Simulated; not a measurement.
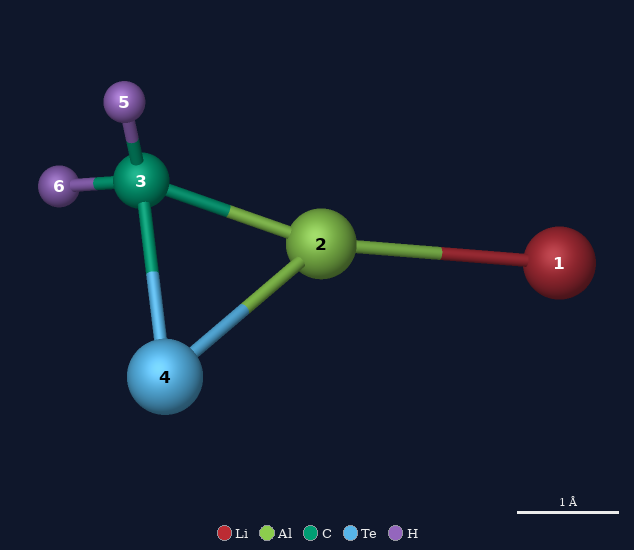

Numbered structure. The geometry was computed by an optimisation with PBE0-D4/def2-TZVP. No frequency run is at hand to confirm it as a minimum.

List the bonds and their lengths.

```
   bond  length (Å)
Li1–Al2       2.572
 Al2–C3       1.954
Al2–Te4       2.523
 C3–Te4       2.225
  C3–H5       1.088
  C3–H6       1.088
```

The PBE0-D4/def2-TZVP relaxation behind this (6 atoms in its input) took 53 s of wall time on 2 threads of Arm Neoverse N1. The host was shared, so the time is rough. The program was a development build.
